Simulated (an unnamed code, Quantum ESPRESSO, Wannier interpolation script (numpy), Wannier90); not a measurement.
# 2H MnS2 monolayer: Hall conductivities by two programs, part 2 of 3

The same cell of 2H MnS2 monolayer goes through two programs. Which numbers are robust?

unnamed code, and Quantum ESPRESSO with Wannier90; PBE, plane waves, spinors with spin–orbit coupling; Wannier interpolation.

So far. Step 4 (Self-consistent run, the unnamed code): The largest moment ends at 1.1 μB, far under the largest typed one. Step 5 (Topological invariants): The lowest 27 bands and the next ones touch, or come too close for this mesh to tell, so no index of the whole zone is read.

## 7. Sums over the zone

Level of this step: Wannier interpolation of PBE plane-wave DFT on spinors with spin-orbit coupling, norm-conserving fully relativistic potentials; rigid bands, intrinsic parts; majority spin along the axis (Wannier interpolation script (numpy)).

Now the model is summed over the zone. Several meshes show the convergence; the finer ones use the symmetry of the state to skip equivalent points.

A script picks the subspace from the projections, lowers the spread by a short descent, and takes spin and orbital operators from the orthonormalised projections. Pairs of states closer than 0.02 eV are damped in the spin and orbital sums (the key broadening serves the optics alone). Meshes are rounded to multiples of the Wannier mesh, and the results are averaged over the point group, which imposes its zeros and equalities. The tops of the windows are set anew from the energies on the Wannier mesh. The cell holds 16.2 Å along the normal, vacuum included. Logs give S/cm of that cell; tables and results give the sheet's conductance, and components with a current or field along the normal have no meaning. The axis is that of the majority spin, which the programs print as a positive magnetization.

berry.in

```
seed = w
model = projections
fermi_energy = 0.27370
temperature = 100
threads = 4
electrons = 19
moments = -0.000 -0.000 1.102  -0.000 0.000 -0.035  0.000 0.000 -0.035
meshes = 60 60 1  130 130 1  195 195 1
reduce_mesh = true
outer_window = -15.31 11.51
frozen_window = -15.31 3.27
subspace_iterations = 15
spread_steps = 150
start = atomic
broadening = 0.1
plane = -0.5 -0.5 -0.0  1 0 0  0 1 0
plane_points = 61
node_window = 0.2
node_mesh = 14
tight_binding_limit = true
bands_file = bands.tsv
path = 0 0 0  0.5 -0 0  0.33333333 0.33333333 0  0 0 0
check_window = 1.5
```

Command:

```sh
$ python berry.py berry.in
```

Log:

```text
Wannier interpolation of Berry-phase quantities

 bands 54, functions 28, k-points 25 (5 5 1), neighbours 8
 states in the outer window: 42 to 45; frozen: 26 to 26
 subspace: Omega_I = 26.6838 A^2 after 15 iterations; least singular value of the projections 1.42e-01; spread descent 87 steps; share on the trial orbitals 0.9664
 total spread 38.7918 A^2
   n      centre (A)                     spread (A^2)
   1    0.0000    0.0012    8.0800     2.8518
   2    0.0000    0.0798    8.0800     2.7891
   3    0.0000    0.0021    8.0800     3.0340
   4    0.0000    0.2054    8.0800     4.1483
   5    0.0000   -0.0083    8.0800     0.6866
   6    0.0000   -0.0102    8.0800     0.7500
[...]
sums are averaged over 12 operations of the point group (6 with time reversal)
 Fermi level of the model for 19 electrons at 100 K: 0.3090 eV (+35 meV from the typed one)

 bands on the path within 1.5 eV of the Fermi level: miss against the run's own, r.m.s. 39.5 meV, largest 186 meV (501 levels)
 model ready after 3 s

 anomalous Hall conductivity at the Fermi level (S/cm)
   mesh            T = 0: yz          zx          xy    |  T: yz          zx          xy       seconds   points summed
   60   60    1          0.0         0.0      -373.8  |         0.0         0.0      -313.7       1.4      3600
  130  130    1          0.0         0.0      -368.7  |         0.0         0.0      -349.6       1.2      3150
  195  195    1          0.0         0.0      -383.3  |         0.0         0.0      -355.2       2.6      6850
 mesh 60 60 1: spin Hall z:xy x:yz y:zx     127.5       1.0      -0.4; orbital     414.9      43.1     373.8; Nernst   0.000   0.000  -0.634
 mesh 130 130 1: spin Hall z:xy x:yz y:zx     150.6       1.0      -0.4; orbital     428.7      43.2     367.6; Nernst   0.000   0.000  -0.452
 mesh 195 195 1: spin Hall z:xy x:yz y:zx     152.3       1.0      -0.4; orbital     429.5      43.2     365.8; Nernst   0.000   0.000  -0.366
 without the off-diagonal position elements, mesh 130 130 1, at T:         0.0         0.0      -351.2
 largest part removed by the averaging on the shifted mesh 60 60 1 (noise of model and mesh): ahc 0, shc 0, ohc 13

 at the Fermi level, T = 100 K: states below 19.000, density of states 3.136 /eV a cell
 anomalous Nernst conductivity yz zx xy (A/(m K)):     0.000     0.000    -0.366
 plasma energies xx yy zz (eV):    1.608    1.608    0.000
 spin moment of the model (muB):    0.000    0.000    1.012
 orbital moment about the atoms (muB):   0.0000   0.0000  -0.0406
 spin Hall conductivity ((hbar/e) S/cm); rows current, columns field
   x         0.0        0.0        0.0
             0.0        0.0        1.0
             0.0        0.4        0.0
   y         0.0        0.0       -1.0
             0.0        0.0        0.0
            -0.4        0.0        0.0
   z         0.0      152.3        0.0
          -152.3        0.0        0.0
             0.0        0.0        0.0
 orbital (atom-centred) Hall conductivity ((hbar/e) S/cm); rows current, columns field
   x         0.0        0.0        0.0
             0.0        0.0       43.2
             0.0     -365.8        0.0
   y         0.0        0.0      -43.2
             0.0        0.0        0.0
           365.8        0.0        0.0
   z         0.0      429.5        0.0
          -429.5        0.0        0.0
             0.0        0.0        0.0
[...]
curvature map on 61 x 61 points: largest |Omega| x y z (A^2)        0.0        0.0     1246.2

 touching points of neighbouring bands within 0.2 eV: 0 found (0 s; the search isn't exhaustive)
    k (fractional)              lower band  E-EF (eV)  Chern number

 done after 11 s
```

The job ended after 11 s (4 threads of Arm Neoverse V1, shared host; peak memory 0.14 GiB).

Counting electrons on the dense mesh moves the Fermi energy by +35 meV from the typed one; the mesh and smearing of the self-consistent run and the miss of the model all enter. All sums of the script use the moved value.

The model follows the run's bands within 1.5 eV of the Fermi energy to 39 meV r.m.s. and 186 meV at worst, inside the 50 and 400 meV that were set as limits.

On the meshes from coarse to fine the Hall conductance at 100 K reads -1.308, -1.459 and -1.482 e²/h. The last step changes it by about 2 %.

On the meshes from coarse to fine the spin Hall component z:xy at 100 K reads 0.532, 0.628 and 0.635 (hbar/e) e²/h. The last step changes it by about 1 %.

T = 100 K, mesh [195, 195, 1]. Table of anomalous Hall conductivity, xy by shift of the Fermi energy, zero at the neutral filling:

```
shift of the Fermi energy (eV)  anomalous Hall conductivity, xy (e²/h)
                         -1.50                                   0.015
                         -1.25                                       0
                         -1.00                                  -0.044
                         -0.75                                  -0.054
                         -0.50                                  -0.017
                         -0.25                                   0.371
                          0.00                                   -1.48
                          0.25                                   -0.12
                          0.50                                  -0.056
                          0.75                                  -0.148
                          1.00                                   0.556
                          1.25                                   0.758
                          1.50                                  -0.269
```

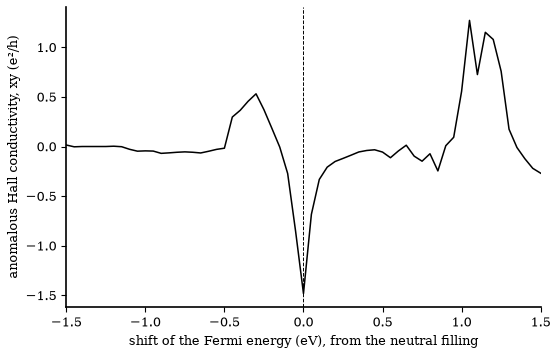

Anomalous Hall conductivity, xy against shift of the Fermi energy.

T = 100 K, mesh [195, 195, 1]. Table of spin Hall conductivity, z:xy by shift of the Fermi energy, zero at the neutral filling:

```
shift of the Fermi energy (eV)  spin Hall conductivity, z:xy ((hbar/e) e²/h)
                          -1.4                                        0.0120
                          -1.2                                        0.0130
                          -1.0                                         -0.02
                          -0.8                                        -0.039
                          -0.6                                       -0.0230
                          -0.4                                        -0.286
                          -0.2                                        -0.078
                           0.0                                         0.635
                           0.2                                         0.086
                           0.4                                         0.036
                           0.6                                        0.0130
                           0.8                                        -0.219
                           1.0                                         0.486
                           1.2                                         0.318
                           1.4                                         0.165
```

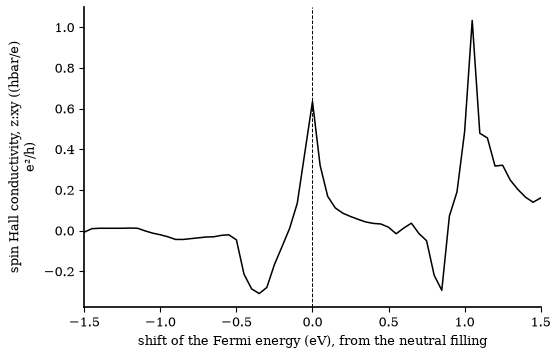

Spin Hall conductivity, z:xy against shift of the Fermi energy.

## 8. SCF on spinors, Quantum ESPRESSO

The second program starts from the same cell and the same pattern of moments (typed as fractions of the valence charge, somewhat larger).

Starting order: parallel moments, majority spin along (0.00, 0.00, 1.00).

scf.in

```
&control
  calculation = 'scf', prefix = 'w', outdir = './tmp', pseudo_dir = './pseudo'
/
&system
  ibrav = 0, nat = 3, ntyp = 2
  ecutwfc = 82
  occupations = 'smearing', smearing = 'fd', degauss = 0.003675
  nbnd = 39
  noncolin = .true., lspinorb = .true.
  starting_magnetization(1) = 0.400, angle1(1) = 0.0000, angle2(1) = 0.0000
/
&electrons
  conv_thr = 1e-09, mixing_beta = 0.4, mixing_mode = 'plain', electron_maxstep = 100
/
CELL_PARAMETERS angstrom
 3.08316260 0.00000000 0.00000000
 -1.54158130 2.67009714 0.00000000
 0.00000000 0.00000000 16.16000000
ATOMIC_SPECIES
 Mn 1.0 Mn.upf
 S 1.0 S.upf
ATOMIC_POSITIONS crystal
 Mn 0.00000000 -0.00000000 0.50000000
 S 0.33333333 0.66666667 0.58790921
 S 0.33333333 0.66666667 0.41209079
K_POINTS automatic
 8 8 1 0 0 0
```

Command:

```sh
$ OMP_NUM_THREADS=1 mpirun -n 4 pw.x -nk 4 -in scf.in > scf.out
```

Log:

```text
[excerpt: banner, timings and solver notes left out]
Program PWSCF v.7.5 starts
     bravais-lattice index     =            0
     lattice parameter (alat)  =       5.8263  a.u.
     unit-cell volume          =     897.7625 (a.u.)^3
     number of atoms/cell      =            3
     number of atomic types    =            2
     number of electrons       =        27.00
     number of Kohn-Sham states=           39
[...]
Called by *egterg:
     Called by h_psi:
     General routines
     Parallel routines
=------------------------------------------------------------------------------=
   JOB DONE.
=------------------------------------------------------------------------------=
=------------------------------------------------------------------------------=
   JOB DONE.
=------------------------------------------------------------------------------=
[key lines of the parts left out:]
total magnetization       =    -0.00     0.00     1.00 Bohr mag/cell
!    total energy              =    -262.04977546 Ry
the Fermi energy is     0.2737 ev
convergence has been achieved in  18 iterations
```

Numbers from this step:

```
Fermi energy           : 0.2737 eV
magnetization          : 0, 0, 1 μB
absolute magnetization : 1.41 μB
```

The largest moment ends at 1.1 μB, far under the largest typed one.

## 9. Non-self-consistent run

This interface needs every point of a uniform mesh, without symmetry, and many empty states for the outer window.

nscf.in

```
&control
  calculation = 'nscf', prefix = 'w', outdir = './tmp', pseudo_dir = './pseudo', verbosity = 'low'
/
&system
  ibrav = 0, nat = 3, ntyp = 2
  ecutwfc = 82
  occupations = 'smearing', smearing = 'fd', degauss = 0.003675
  nbnd = 102
  noncolin = .true., lspinorb = .true.
  starting_magnetization(1) = 0.400, angle1(1) = 0.0000, angle2(1) = 0.0000
  nosym = .true., noinv = .true.
/
&electrons
  conv_thr = 1e-09, mixing_beta = 0.4, mixing_mode = 'plain', electron_maxstep = 100, diago_full_acc = .true.
/
CELL_PARAMETERS angstrom
 3.08316260 0.00000000 0.00000000
 -1.54158130 2.67009714 0.00000000
 0.00000000 0.00000000 16.16000000
ATOMIC_SPECIES
 Mn 1.0 Mn.upf
 S 1.0 S.upf
ATOMIC_POSITIONS crystal
 Mn 0.00000000 -0.00000000 0.50000000
 S 0.33333333 0.66666667 0.58790921
 S 0.33333333 0.66666667 0.41209079
K_POINTS crystal
25
 0.0000000000 0.0000000000 0.0000000000 0.04000000
 0.0000000000 0.2000000000 0.0000000000 0.04000000
 0.0000000000 0.4000000000 0.0000000000 0.04000000
 ... (the rest of the uniform mesh)
```

Command:

```sh
$ OMP_NUM_THREADS=1 mpirun -n 4 pw.x -nk 4 -in nscf.in > nscf.out
```

Log:

```text
[excerpt: banner, timings and solver notes left out]
[banner, memory and clock lines left out]
     bravais-lattice index     =            0
     lattice parameter (alat)  =       5.8263  a.u.
     unit-cell volume          =     897.7625 (a.u.)^3
     number of atoms/cell      =            3
     number of atomic types    =            2
     number of electrons       =        27.00
     number of Kohn-Sham states=          102
     kinetic-energy cutoff     =      82.0000  Ry
     charge density cutoff     =     328.0000  Ry
[...]
15.7026  15.7100  15.9764  15.9815  16.6526  16.6667  16.7520  16.7721
    16.8207  16.8358  17.4337  17.4391  18.0690  18.0994  18.2837  18.3309
    18.8591  18.9147  19.5651  19.5844  19.7611  19.7893  20.6711  20.6812
    21.0397  21.0916  21.2085  21.2314  21.6978  21.7728  22.7516  22.8080
    23.1786  23.1973  24.1009  24.1260  24.3582  24.3763
     the Fermi energy is     0.2368 ev
     (compare with:     0.2737 eV, computed in scf)
     XML data file, pseudopotentials, collected wavefunctions
```

## 10. Overlaps, projections and spin matrices

Overlaps between neighbouring points give spreads and the position operator; the spin matrices serve the spin current.

pw2wan.in

```
&inputpp
  outdir = './tmp', prefix = 'w', seedname = 'w'
  write_mmn = .true., write_amn = .true., write_spn = .true., spn_formatted = .true.
/
```

Command:

```sh
$ OMP_NUM_THREADS=1 mpirun -n 4 pw2wannier90.x -in pw2wan.in > pw2wannier90.out
```

Log:

```text
[excerpt: banner, timings and solver notes left out]
[banner, memory and clock lines left out]
     Reading nscf_save data
     ./tmp/w.save/
     IMPORTANT: XC functional enforced from input :
     Exchange-correlation= PBE
                           (   1   4   3   4   0   0   0)
     Any further DFT definition will be discarded
     Please, verify this is what you really want
     Reading collected, re-writing distributed wavefunctions
      Spin CASE ( non-collinear )
  Wannier mode is: standalone
  -----------------
  *** Reading nnkp
  -----------------
[...]
0.000000    0.000000    2.620686  2  1  1    1.000000
[... cut ...]
  *** Compute  A projections
  Number of local k points =       25
  AMN calculated
  ---------------
  *** Compute  M
  ---------------
  Number of local k points =       25
  MMN calculated
  ------------------
  *** Compute  Spin
  ------------------
  Number of local k points =       25
  SPIN calculated
  *** Orbital terms are not computed
  *** SHC terms are not computed
  ----------------
  *** Write bands
  ----------------
  *** Plot info is not printed
  *** Parity info is not printed
  ------------
  *** Stop pp
  ------------
     Internal routines:
     Internal routines:
```

## 11. Wannier90

The subspace is chosen for smoothness across the zone with the frozen states kept; with no localisation steps the functions are the projections of the trial orbitals on that subspace.

w.win

```
num_wann = 28
num_bands = 94
exclude_bands = 1-8
dis_win_max = 23.07
dis_froz_max = 3.27
dis_num_iter = 100
dis_conv_tol = 1e-7
dis_mix_ratio = 0.8
num_iter = 0
conv_tol = 1e-6
conv_window = 4
num_print_cycles = 50
guiding_centres = true
spinors = true
spn_formatted = true
write_u_matrices = true
begin projections
f=0.000000,-0.000000,0.500000:s;d
f=0.333333,0.666667,0.587909:s;p
f=0.333333,0.666667,0.412091:s;p
end projections
begin unit_cell_cart
ang
 3.08316260 0.00000000 0.00000000
 -1.54158130 2.67009714 0.00000000
 0.00000000 0.00000000 16.16000000
end unit_cell_cart
begin atoms_frac
Mn 0.00000000 -0.00000000 0.50000000
S 0.33333333 0.66666667 0.58790921
S 0.33333333 0.66666667 0.41209079
end atoms_frac
mp_grid = 5 5 1
begin kpoints
 0.0000000000 0.0000000000 0.0000000000
 0.0000000000 0.2000000000 0.0000000000
 0.0000000000 0.4000000000 0.0000000000
 ... (the rest of the uniform mesh)
end kpoints
```

Command:

```sh
$ OMP_NUM_THREADS=1 mpirun -n 4 wannier90.x w > wannier90.out
```

Log:

```text
[excerpt: banners, tables of k-points and intermediate centres left out]
                                    SYSTEM
                                    ------
                              Lattice Vectors (Ang)
                    a_1     3.083163   0.000000   0.000000
                    a_2    -1.541581   2.670097   0.000000
                    a_3     0.000000   0.000000  16.160000
                   Unit Cell Volume:     133.03467  (Ang^3)
                        Reciprocal-Space Vectors (Ang^-1)
                    b_1     2.037903   1.176584  -0.000000
[...]
 All done: wannier90 exiting
```

Wannier90's subspace iteration was stopped at its cap, which is common practice; the check of the interpolation is the first test of the model.

This step gave:

* gauge-invariant spread: 25.31 Å²
* diagonal spread: 0.05743 Å²
* off-diagonal spread: 9.425 Å²
* total spread: 34.79 Å²

Interpolated by postw90 (geninterp) along a path through the zone, the model misses the run's bands near the Fermi energy by 23 meV r.m.s. (102 meV at most).

(Continued in part 3 of 3.)

[Logs and program files are shortened in this print: banners, set-up blocks, solver, clock and traceback lines can be left out without a mark of their own.]

[Logs are printed without paths, hosts, clocks, repeated set-up lines and the standing remarks that a program may print on its own settings, such as how far it seeks lower states.]

[Hosts, paths, dates, database ids (printed as entryN), source tags and the programs' standing remarks are cut or masked in the printed files.]

[Where a cell is said to come from a database of computed structures, the database is the Materials Project.]

[Lattice constants of own cells that a recipe calls measured were typed without a cited source.]
